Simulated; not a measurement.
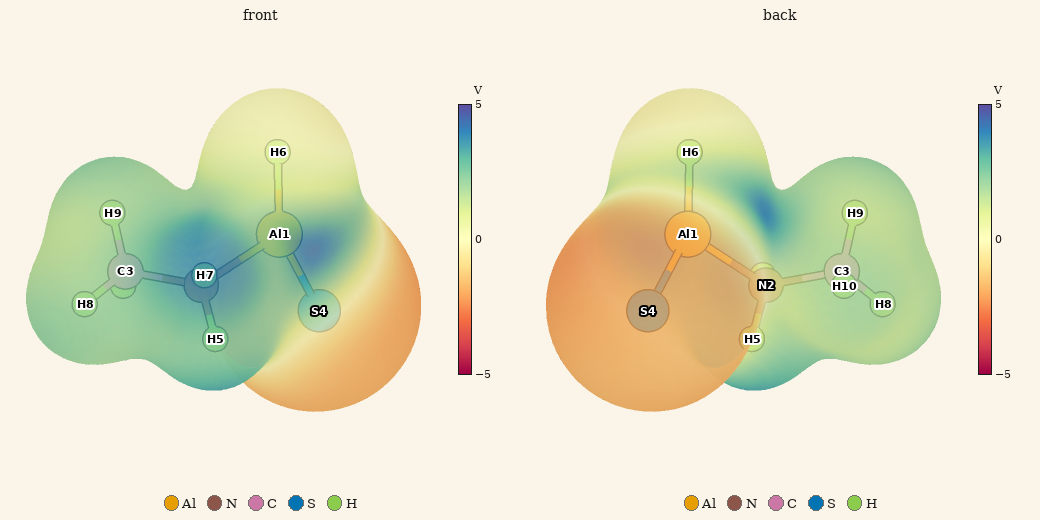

Figure 1: CH6AlNS. The molecular electrostatic potential painted on the density surface at 0.004 e/bohr³, seen from the front and from behind; the colour scale runs from red (negative) to blue (positive).

The product side of a reaction path; geometry: PBE0-D4/def2-TZVP.

Theory: RKS PBE0-D4/def2-TZVPP.

```yaml
atoms:
  - { symbol: Al, position_ang: [-1.6376, 0.5959, -0.0348] }
  - { symbol: N, position_ang: [0.3912, 0.5373, -0.0095] }
  - { symbol: C, position_ang: [0.9209, -0.8273, 0.1762] }
  - { symbol: S, position_ang: [-2.2143, 0.6205, -1.9858] }
  - { symbol: H, position_ang: [0.5868, 0.8595, -0.9569] }
  - { symbol: H, position_ang: [-2.0024, 0.5579, 1.5072] }
  - { symbol: H, position_ang: [0.8354, 1.1800, 0.6405] }
  - { symbol: H, position_ang: [2.0064, -0.8598, 0.0718] }
  - { symbol: H, position_ang: [0.6446, -1.1889, 1.1668] }
  - { symbol: H, position_ang: [0.4691, -1.4752, -0.5755] }
```

### Describe the electrostatic potential map.

The most negative region (about −2.3 V) lies over S4, the most positive (about +4.0 V) over Al1 and H7.

Cost: the PBE0-D4/def2-TZVPP run behind this (10 atoms in its input) needed 2.3 s of wall time on 4 threads of Arm Neoverse V1. Command: `dft run in.yaml --threads 4 --pin off --events-out ev --progress --plain --max-ram 9574MiB`. The host was shared with other jobs. The program was a development build.
